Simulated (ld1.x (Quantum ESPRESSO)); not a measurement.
# A TM potential for V, from input to tests

Aim: build the potential from the settings below, then test how well it stands in for the atom: other configurations, scattering, ghost states and the plane-wave cutoff that it needs.

Method: ld1.x (Quantum ESPRESSO) 7.5, LDA (PW92), scalar-relativistic.

## Step 1: Settings

Typed settings, in words:

```
element                        : vanadium (V, Z = 23)
type                           : norm-conserving Troullier–Martins (Kleinman–Bylander form)
frozen core                    : [Ne]
valence charge                 : 13
reference configuration        : 3s2 3p6 3d3 4s1.75 4p0.25
partial waves                  : 3s (bound): rc 0.80 bohr; 3d (bound): rc 1.60 bohr; 3p (bound): rc 1.60 bohr
occupied shells without a wave : 4p, 4s
local potential                : the p channel
core correction                : Bessel-smoothed model core inside 0.80 bohr
```

The nodes and maxima of the atom's own shells, from an earlier all-electron run, set the scale for the radii.

All-electron outer shells of the reference configuration (LDA (PW92), scalar-relativistic, ld1.x):

```tsv
shell	level (eV)	outermost node (bohr)	outermost maximum (bohr)
2s	-601.43	0.09	0.26
2p	-503.18	–	0.21
3s	-70.20	0.38	0.82
3p	-44.33	0.35	0.84
3d	-5.73	–	0.88
4s	-5.07	1.17	2.72
4p	-1.72	1.30	3.63
```

## Step 2: Generation

The input, V.in:

```
 &input
   title='V', zed=23., rel=1, dft='PW', iswitch=3,
   config='[Ar] 3d3 4s1.75 4p0.25',
   nld=3, rlderiv=1.75, eminld=-7.0, emaxld=5.0, deld=0.02
 /
 &inputp
   pseudotype=2, tm=.true., lloc=1,
   nlcc=.true., new_core_ps=.true., rcore=0.80,
   file_pseudopw='V.UPF', file_wfcaegen='ae.wfc', file_wfcncgen='nc.wfc', file_beta='beta', file_chi='chi'
 /
3
3S  1  0   2.00   0.00  0.80  0.80  0.0
3D  3  2   3.00   0.00  1.60  1.60  0.0
3P  2  1   6.00   0.00  1.60  1.60  0.0
 &test
   configts(1)='3s2 3p6 3d3 4s1.75 4p0.25'
 /
```

On the command line:

```console
$ ld1.x < V.in > V.out
```

The output, V.out (without the banner and most projector matrices):

```text
     Program LD1 v.7.5
     --------------------------- All-electron run ----------------------------

     V
     scalar relativistic calculation

     atomic number is 23.00
     dft =PW   lsd =0 sic =0 latt =0  beta=0.20 tr2=1.0E-14
     Exchange-correlation= PW
                           (   1   4   0   0   0   0   0)
     mesh =1181 r(mesh) = 100.93793 a.u. xmin = -7.00 dx = 0.01250
     1 Ry =  13.60569312 eV, c = 137.03599908

     n l     nl                  e(Ry)          e(Ha)          e(eV)
     1 0     1S 1( 2.00)      -393.3293      -196.6647     -5351.5181
     2 0     2S 1( 2.00)       -44.2044       -22.1022      -601.4318
     2 1     2P 1( 6.00)       -36.9830       -18.4915      -503.1796
     3 0     3S 1( 2.00)        -5.1598        -2.5799       -70.2032
     3 1     3P 1( 6.00)        -3.2582        -1.6291       -44.3302
     3 2     3D 1( 3.00)        -0.4213        -0.2107        -5.7321
     4 0     4S 1( 1.75)        -0.3730        -0.1865        -5.0752
     4 1     4P 1( 0.25)        -0.1261        -0.0631        -1.7157

     final scf error:  5.1E-15 reached in  25 iterations

     Etot =   -1894.061237 Ry,    -947.030618 Ha,  -25770.015942 eV

     Ekin =    1910.582153 Ry,     955.291077 Ha,   25994.794464 eV
     Encl =   -4511.574051 Ry,   -2255.787025 Ha,  -61383.092033 eV
     Eh   =     793.155420 Ry,     396.577710 Ha,   10791.429237 eV
     Exc  =     -86.224759 Ry,     -43.112379 Ha,   -1173.147610 eV

     normalization and overlap integrals

     s(1S/1S) =  1.000000  <r> =   0.0666  <r2> =    0.0060  r(max) =   0.0435
     s(2S/2S) =  1.000000  <r> =   0.3091  <r2> =    0.1129  r(max) =   0.2565
     s(2P/2P) =  1.000000  <r> =   0.2745  <r2> =    0.0929  r(max) =   0.2074
     s(3S/3S) =  1.000000  <r> =   0.9504  <r2> =    1.0435  r(max) =   0.8204
     s(3P/3P) =  1.000000  <r> =   1.0180  <r2> =    1.2238  r(max) =   0.8411
     s(3D/3D) =  1.000000  <r> =   1.4380  <r2> =    2.7960  r(max) =   0.8843
     s(4S/4S) =  1.000000  <r> =   3.3042  <r2> =   12.6296  r(max) =   2.7237
     s(4P/4P) =  1.000000  <r> =   4.5961  <r2> =   24.9821  r(max) =   3.6310

     ------------------------ End of All-electron run ------------------------

     --------------------- Generating NC pseudopotential ---------------------

      Generating local pot.: lloc=1, matching radius rcloc =   1.6000

      Computing core charge for nlcc:

       r > 0.80 : true rho core
      Core charge pseudized with two Bessel functions
      Integrated core pseudo-charge :   3.12

      Wfc   3S  rcut= 0.790  Using Troullier-Martins method

      Wfc   3D  rcut= 1.591  Using Troullier-Martins method

     ------------------- End of pseudopotential generation -------------------

     [... the all-electron block is printed once more ...]


     Computing logarithmic derivative in   1.74766
     Computing logarithmic derivative in   1.74766
     Computing the partial wave expansion
     R is outside the sphere for l=    0 j= 0.00
       no projector for channel:   1
     R is outside the sphere for l=    2 j= 0.00

     ---------------------- Testing the pseudopotential ----------------------

     V
     scalar relativistic calculation

     atomic number is 23.00   valence charge is 13.00
     dft =PW   lsd =0 sic =0 latt =0  beta=0.20 tr2=1.0E-14
     mesh =1181 r(mesh) = 100.93793 xmin = -7.00 dx = 0.01250

     n l     nl             e AE (Ry)        e PS (Ry)    De AE-PS (Ry)
     1 0     3S   1( 2.00)       -5.15984       -5.15996        0.00012
     2 1     3P   1( 6.00)       -3.25821       -3.25822        0.00000
     3 2     3D   1( 3.00)       -0.42130       -0.42131        0.00000
     2 0     4S   1( 1.75)       -0.37302       -0.37771        0.00469
     3 1     4P   1( 0.25)       -0.12610       -0.12704        0.00093

     eps = 5.0E-15  iter = 17

     Etot =   -1894.061237 Ry,    -947.030618 Ha,  -25770.015942 eV
     Etotps =  -145.169864 Ry,     -72.584932 Ha,   -1975.136622 eV

     Ekin =      62.615128 Ry,      31.307564 Ha,     851.922217 eV
     Encl =    -300.838758 Ry,    -150.419379 Ha,   -4093.119817 eV
     Ehrt =     115.327482 Ry,      57.663741 Ha,    1569.110329 eV
     Ecxc =     -20.160677 Ry,     -10.080339 Ha,    -274.299990 eV
     (Ecc =      -2.454602 Ry,      -1.227301 Ha,     -33.396556 eV)
     Epseu=      -2.113039 Ry,      -1.056520 Ha,     -28.749362 eV

     ---------------------- End of pseudopotential test ----------------------
```

It took 3 s on 1 thread, shared host. (Generation and the later configuration tests together.)

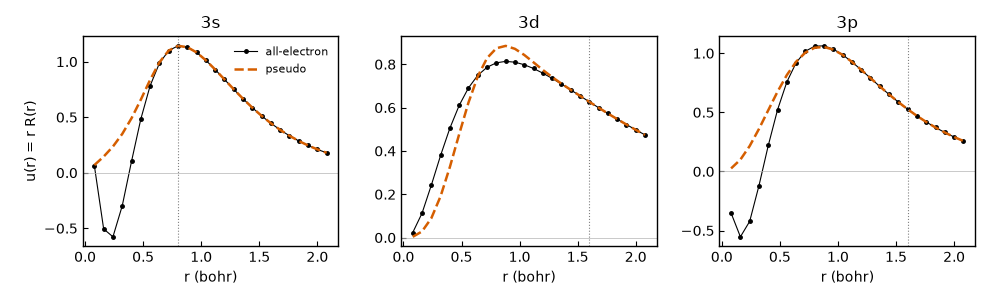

All-electron and pseudo partial waves (3s, 3d, 3p), with the matching radii dotted. The curves join 26 sampled radii, too few to resolve the innermost nodes.

## Step 3: Testing the new file in other configurations

The input, V.test.in:

```
 &input
   title='V', zed=23., rel=1, dft='PW', iswitch=2,
   config='[Ar] 3d3 4s1.75 4p0.25'
 /
 &test
   file_pseudo='V.UPF', nconf=10,
   configts(1)='3s2 3p6 3d3 4s1.75 4p0.25',
   configts(2)='3s2 3p6 3d3 4s2 4p0',
   configts(3)='3s2 3p6 3d3 4s1 4p0',
   configts(4)='3s2 3p6 3d3 4s0 4p0',
   configts(5)='3s2 3p6 3d1 4s0 4p0',
   configts(6)='3s2 3p6 3d3 4s1 4p1',
   configts(7)='3s2 3p6 3d3 4s1.5 4p0',
   configts(8)='3s2 3p6 3d3 4s0 4p2',
   configts(9)='3s2 3p6 3d3 4s1.75 4p0.25', lsdts(9)=1,
   configts(10)='3s2 3p6 3d3 4s2 4p0', lsdts(10)=1
 /
```

On the command line:

```console
$ ld1.x < V.test.in > V.test.out
```

V.test.out, the pseudopotential blocks:

```text
     ---------------------- Testing the pseudopotential ----------------------

     V
     scalar relativistic calculation

     atomic number is 23.00   valence charge is 13.00
     dft =PW   lsd =0 sic =0 latt =0  beta=0.20 tr2=1.0E-14
     mesh =1181 r(mesh) = 100.93793 xmin = -7.00 dx = 0.01250

     n l     nl             e AE (Ry)        e PS (Ry)    De AE-PS (Ry)
     1 0     3S   1( 2.00)       -5.15984       -5.15996        0.00012
     2 1     3P   1( 6.00)       -3.25821       -3.25822        0.00000
     3 2     3D   1( 3.00)       -0.42130       -0.42131        0.00000
     2 0     4S   1( 1.75)       -0.37302       -0.37771        0.00469
     3 1     4P   1( 0.25)       -0.12610       -0.12704        0.00093

     eps = 5.0E-15  iter = 17

     Etot =   -1894.061237 Ry,    -947.030618 Ha,  -25770.015942 eV
     Etotps =  -145.169864 Ry,     -72.584932 Ha,   -1975.136622 eV

     Ekin =      62.615128 Ry,      31.307564 Ha,     851.922217 eV
     Encl =    -300.838758 Ry,    -150.419379 Ha,   -4093.119817 eV
     Ehrt =     115.327482 Ry,      57.663741 Ha,    1569.110329 eV
     Ecxc =     -20.160677 Ry,     -10.080339 Ha,    -274.299990 eV
     (Ecc =      -2.454602 Ry,      -1.227301 Ha,     -33.396556 eV)
     Epseu=      -2.113039 Ry,      -1.056520 Ha,     -28.749362 eV

     ---------------------- End of pseudopotential test ----------------------

     ---------------------- Testing the pseudopotential ----------------------

     V
     [...]
     n l     nl             e AE (Ry)        e PS (Ry)    De AE-PS (Ry)
     1 0     3S   1( 2.00)       -5.13256       -5.13327        0.00071
     2 1     3P   1( 6.00)       -3.23093       -3.23154        0.00061
     3 2     3D   1( 3.00)       -0.39554       -0.39598        0.00044
     2 0     4S   1( 2.00)       -0.35620       -0.36110        0.00491
     3 1     4P   1( 0.00)       -0.11216       -0.11477        0.00261

     eps = 2.3E-15  iter = 17

     Etot =   -1894.122584 Ry,    -947.061292 Ha,  -25770.850618 eV
     Etotps =  -145.231987 Ry,     -72.615994 Ha,   -1975.981850 eV
     dEtot_ae =      -0.061348 Ry
     dEtot_ps =      -0.062123 Ry,   Delta E=       0.000776 Ry

     [...]
     ---------------------- End of pseudopotential test ----------------------

     ---------------------- Testing the pseudopotential ----------------------

     V
     [...]
     n l     nl             e AE (Ry)        e PS (Ry)    De AE-PS (Ry)
     1 0     3S   1( 2.00)       -5.69700       -5.71193        0.01493  !
     2 1     3P   1( 6.00)       -3.79568       -3.81016        0.01447  !
     3 2     3D   1( 3.00)       -0.94944       -0.96454        0.01510  !
     2 0     4S   1( 1.00)       -0.82016       -0.84914        0.02898  !
     3 1     4P   1( 0.00)       -0.51546       -0.54429        0.02883  !

     eps = 2.3E-15  iter = 13

     Etot =   -1893.539440 Ry,    -946.769720 Ha,  -25762.916537 eV
     Etotps =  -144.632860 Ry,     -72.316430 Ha,   -1967.830305 eV
     dEtot_ae =       0.521797 Ry
     dEtot_ps =       0.537004 Ry,   Delta E=      -0.015208 Ry

     [...]
     ---------------------- End of pseudopotential test ----------------------

     ---------------------- Testing the pseudopotential ----------------------

     V
     [...]
     n l     nl             e AE (Ry)        e PS (Ry)    De AE-PS (Ry)
     1 0     3S   1( 2.00)       -6.35423       -6.38712        0.03289  !
     2 1     3P   1( 6.00)       -4.45221       -4.48418        0.03197  !
     3 2     3D   1( 3.00)       -1.58660       -1.62216        0.03557  !
     2 0     4S   1( 0.00)       -1.31446       -1.39728        0.08282  !
     3 1     4P   1( 0.00)       -0.95064       -1.04320        0.09256  !

     eps = 4.0E-16  iter = 22

     Etot =   -1892.470887 Ry,    -946.235444 Ha,  -25748.378139 eV
     Etotps =  -143.513763 Ry,     -71.756881 Ha,   -1952.604216 eV
     dEtot_ae =       1.590349 Ry
     dEtot_ps =       1.656101 Ry,   Delta E=      -0.065752 Ry

     [...]
     ---------------------- End of pseudopotential test ----------------------

     ---------------------- Testing the pseudopotential ----------------------

     V
     [...]
     n l     nl             e AE (Ry)        e PS (Ry)    De AE-PS (Ry)
     1 0     3S   1( 2.00)       -9.03346       -9.04154        0.00808  !
     2 1     3P   1( 6.00)       -7.08334       -7.09494        0.01161  !
     3 2     3D   1( 1.00)       -4.07591       -4.07610        0.00018
     2 0     4S   1( 0.00)       -2.85288       -2.99050        0.13762  !
     3 1     4P   1( 0.00)       -2.34041       -2.48967        0.14926  !

     eps = 3.7E-15  iter = 15

     Etot =   -1886.936356 Ry,    -943.468178 Ha,  -25673.077008 eV
     Etotps =  -137.932306 Ry,     -68.966153 Ha,   -1876.664630 eV
     dEtot_ae =       7.124880 Ry
     dEtot_ps =       7.237558 Ry,   Delta E=      -0.112678 Ry

     [...]
     ---------------------- End of pseudopotential test ----------------------

     ---------------------- Testing the pseudopotential ----------------------

     V
     [...]
     n l     nl             e AE (Ry)        e PS (Ry)    De AE-PS (Ry)
     1 0     3S   1( 2.00)       -5.23701       -5.23539       -0.00162
     2 1     3P   1( 6.00)       -3.33531       -3.33354       -0.00177
     3 2     3D   1( 3.00)       -0.49376       -0.49244       -0.00132
     2 0     4S   1( 1.00)       -0.41863       -0.42287        0.00425
     3 1     4P   1( 1.00)       -0.16141       -0.15955       -0.00186

     eps = 2.0E-15  iter = 19

     Etot =   -1893.872225 Ry,    -946.936113 Ha,  -25767.444308 eV
     Etotps =  -144.977051 Ry,     -72.488526 Ha,   -1972.513268 eV
     dEtot_ae =       0.189012 Ry
     dEtot_ps =       0.192813 Ry,   Delta E=      -0.003801 Ry

     [...]
     ---------------------- End of pseudopotential test ----------------------

     ---------------------- Testing the pseudopotential ----------------------

     V
     [...]
     n l     nl             e AE (Ry)        e PS (Ry)    De AE-PS (Ry)
     1 0     3S   1( 2.00)       -5.40138       -5.40903        0.00765  !
     2 1     3P   1( 6.00)       -3.50001       -3.50739        0.00739  !
     3 2     3D   1( 3.00)       -0.66015       -0.66763        0.00748  !
     2 0     4S   1( 1.50)       -0.58070       -0.59614        0.01545  !
     3 1     4P   1( 0.00)       -0.30488       -0.31875        0.01387  !

     eps = 9.4E-15  iter = 16

     Etot =   -1893.889109 Ry,    -946.944555 Ha,  -25767.674027 eV
     Etotps =  -144.993501 Ry,     -72.496750 Ha,   -1972.737078 eV
     dEtot_ae =       0.172128 Ry
     dEtot_ps =       0.176363 Ry,   Delta E=      -0.004236 Ry

     [...]
     ---------------------- End of pseudopotential test ----------------------

     ---------------------- Testing the pseudopotential ----------------------

     V
     [...]
     n l     nl             e AE (Ry)        e PS (Ry)    De AE-PS (Ry)
     1 0     3S   1( 2.00)       -5.33062       -5.32719       -0.00344
     2 1     3P   1( 6.00)       -3.42866       -3.42504       -0.00362
     3 2     3D   1( 3.00)       -0.58077       -0.57820       -0.00256
     2 0     4S   1( 0.00)       -0.47032       -0.47462        0.00430
     3 1     4P   1( 2.00)       -0.20009       -0.19625       -0.00384

     eps = 2.8E-15  iter = 15

     Etot =   -1893.608390 Ry,    -946.804195 Ha,  -25763.854655 eV
     Etotps =  -144.706035 Ry,     -72.353017 Ha,   -1968.825902 eV
     dEtot_ae =       0.452846 Ry
     dEtot_ps =       0.463829 Ry,   Delta E=      -0.010983 Ry

     [...]
     ---------------------- End of pseudopotential test ----------------------

     ---------------------- Testing the pseudopotential ----------------------

     V
     [...]
     n l     nl             e AE (Ry)        e PS (Ry)    De AE-PS (Ry)
     1 0     3S   1( 1.00)       -5.22417       -5.22768        0.00351
     2 1     3P   1( 3.00)       -3.32185       -3.32385        0.00200
     3 2     3D   1( 3.00)       -0.48013       -0.47948       -0.00065
     2 0     4S   1( 1.00)       -0.39997       -0.39932       -0.00065
     3 1     4P   1( 0.25)       -0.14143       -0.13895       -0.00249
     1 0     3S   2( 1.00)       -5.02500       -5.01013       -0.01487  !
     2 1     3P   2( 3.00)       -3.12625       -3.11360       -0.01265  !
     3 2     3D   2( 0.00)       -0.30609       -0.30159       -0.00450
     2 0     4S   2( 0.75)       -0.32731       -0.33972        0.01241  !
     3 1     4P   2( 0.00)       -0.10170       -0.10757        0.00587  !

     eps = 2.8E-15  iter = 15

     Etot =   -1894.198889 Ry,    -947.099445 Ha,  -25771.888802 eV
     Etotps =  -145.309789 Ry,     -72.654895 Ha,   -1977.040399 eV
     dEtot_ae =      -0.137653 Ry
     dEtot_ps =      -0.139925 Ry,   Delta E=       0.002272 Ry

     [...]
     ---------------------- End of pseudopotential test ----------------------

     ---------------------- Testing the pseudopotential ----------------------

     V
     [...]
     n l     nl             e AE (Ry)        e PS (Ry)    De AE-PS (Ry)
     1 0     3S   1( 1.00)       -5.19787       -5.20189        0.00403
     2 1     3P   1( 3.00)       -3.29553       -3.29804        0.00251
     3 2     3D   1( 3.00)       -0.45396       -0.45397        0.00001
     2 0     4S   1( 1.00)       -0.37691       -0.37813        0.00122
     3 1     4P   1( 0.00)       -0.12192       -0.12244        0.00052
     1 0     3S   2( 1.00)       -5.00097       -4.98686       -0.01411  !
     2 1     3P   2( 3.00)       -3.10270       -3.09069       -0.01202  !
     3 2     3D   2( 0.00)       -0.28793       -0.28290       -0.00503  !
     2 0     4S   2( 1.00)       -0.32584       -0.33432        0.00848  !
     3 1     4P   2( 0.00)       -0.10009       -0.10419        0.00410

     eps = 8.7E-15  iter = 14

     Etot =   -1894.247629 Ry,    -947.123815 Ha,  -25772.551940 eV
     Etotps =  -145.361387 Ry,     -72.680694 Ha,   -1977.742425 eV
     dEtot_ae =      -0.186392 Ry
     dEtot_ps =      -0.191523 Ry,   Delta E=       0.005131 Ry

     [...]
     ---------------------- End of pseudopotential test ----------------------
```

The tests as a table, with energies relative to 3s2 3p6 3d3 4s1.75 4p0.25. Spin-polarised rows fill open shells by Hund's rule and count from the unpolarised reference.

| valence configuration | charge | ΔE all-electron (eV) | error AE − PS (meV) |
| --- | --- | --- | --- |
| 3s2 3p6 3d3 4s2 4p0 | 0 | -0.835 | +11 |
| 3s2 3p6 3d3 4s1 4p0 | +1 | 7.099 | -207 |
| 3s2 3p6 3d3 4s0 4p0 | +2 | 21.638 | -895 |
| 3s2 3p6 3d1 4s0 4p0 | +4 | 96.939 | -1533 |
| 3s2 3p6 3d3 4s1 4p1 | 0 | 2.572 | -52 |
| 3s2 3p6 3d3 4s1.5 4p0 | +0.5 | 2.342 | -58 |
| 3s2 3p6 3d3 4s0 4p2 | 0 | 6.161 | -149 |
| 3s2 3p6 3d3 4s1.75 4p0.25 (spin-polarised) | 0 | -1.873 | +31 |
| 3s2 3p6 3d3 4s2 4p0 (spin-polarised) | 0 | -2.536 | +70 |

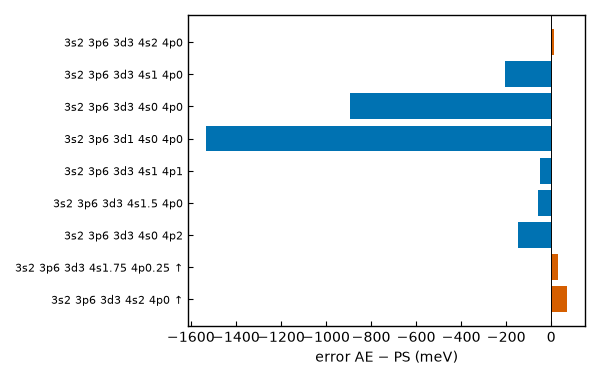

Error of the potential in each test configuration; ↑ marks spin-polarised tests.

## Step 4: Scattering by logarithmic derivatives

Taken from the files of the generation run. The phase is arctan(r·u′/u) with u = r·R, unwrapped, with energies in Ry. A pole is an energy at which the radial function vanishes at the test radius. The pseudo phase is shifted by a multiple of π to meet the all-electron one at the reference energy. Levels narrower than the energy grid can be missing from the poles. The last column is the largest difference on the grid between −1 and +1 Ry.

| channel | radius (bohr) | reference (Ry) | poles AE | poles PS | window around the reference with phases within 0.05 rad (Ry) | largest difference near zero (rad) |
| --- | --- | --- | --- | --- | --- | --- |
| s | 1.75 | -5.16 | -4.66 | -4.66 | below 1.3 | 0.028 |
| p | 1.75 | -3.26 | -2.56 | -2.56 | below 2.6 | 0.007 |
| d | 1.75 | -0.42 | 0.70 | 0.72 | below 3.6 | 0.004 |

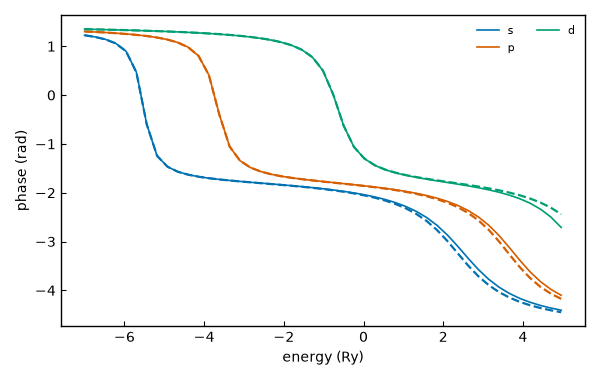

Phases by channel: all-electron solid, pseudo dashed.

## Step 5: Plane-wave convergence, by spherical Bessel functions

This step uses the generator's waves and projectors in a separate script. Basis: spherical Bessel functions vanishing at 20 bohr, q² up to the cutoff; potential fixed at the reference.

All-electron valence levels (Ry): 3s -5.1598, 4s -0.3730, 3d -0.4213, 3p -3.2582, 4p -0.1261. The lowest levels of each channel (Ry) by cutoff; the last column sums, over occupied levels, occupation times the distance from the level at 400 Ry. A positive value at high cutoff is not a bound level.

```csv
cutoff (Ry),s #1,s #2,d #1,p #1,p #2,f #1,Σ f·Δε (mRy)
8,-4.4653,-0.3154,0.0307,-1.7314,-0.0563,0.0985,12032.8
15,-4.5085,-0.3271,0.0238,-2.7055,-0.0972,0.0985,6049.8
25,-4.7009,-0.3375,-0.0062,-3.1481,-0.1195,0.0985,2896.1
40,-5.0229,-0.3636,-0.1974,-3.2523,-0.1264,0.0985,1005.8
55,-5.1218,-0.3735,-0.3629,-3.2578,-0.1270,0.0985,261.0
80,-5.1358,-0.3752,-0.4189,-3.2580,-0.1270,0.0985,60.6
110,-5.1444,-0.3760,-0.4212,-3.2582,-0.1270,0.0985,34.3
140,-5.1556,-0.3772,-0.4212,-3.2582,-0.1270,0.0985,9.5
160,-5.1581,-0.3775,-0.4212,-3.2582,-0.1270,0.0985,3.9
230,-5.1590,-0.3776,-0.4213,-3.2582,-0.1270,0.0985,1.9
260,-5.1594,-0.3777,-0.4213,-3.2582,-0.1270,0.0985,1.0
350,-5.1598,-0.3777,-0.4213,-3.2582,-0.1270,0.0985,0.0
400,-5.1599,-0.3777,-0.4213,-3.2582,-0.1270,0.0985,0.0
```

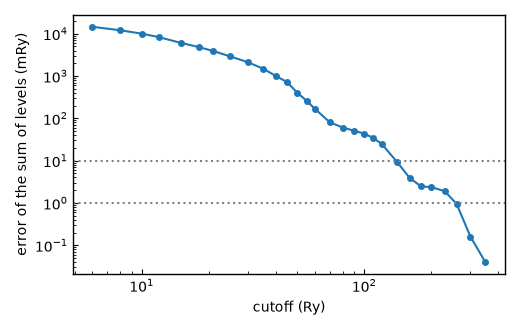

Occupation-weighted error of the valence levels against the cutoff; the dotted lines mark 10 and 1 mRy.

The sum stays within 10 mRy from 140 Ry and within 1 mRy from 260 Ry. The sum leaves out empty levels, which can need more. Ghost test: no level below the all-electron spectrum of its channel (s, d, p, f tested).

## Step 6: Results

| quantity | value |
| --- | --- |
| cutoffs for 10 and 1 mRy, occupied levels | 140 Ry and 260 Ry |
| bound ghosts | none found |
| largest miss of a reference level | 64 meV (4s) |
| largest test error (AE − PS), unpolarised tests | -1533 meV, for 3s2 3p6 3d1 4s0 4p0 |
| largest phase difference near zero energy, channels read | 0.028 rad |

Already in the reference configuration the 4s level is off by 64 meV; it has no partial wave or projector of its own. By total energies transferability is poor: the largest error is 1533 meV on 96.9 eV, for 3s2 3p6 3d1 4s0 4p0. That test lies far up in energy; among those under 40 eV, nearer to bonding, the largest error is 895 meV. By its cutoff, 140 Ry for the looser tolerance, it is very hard. The slowest occupied level is 3s: taken alone it needs 230 Ry to come within 1 mRy, against 140 Ry for 4s. It is free of bound ghosts as far as tested. Near zero energy the phases of the channels with partial waves agree within 0.028 rad.
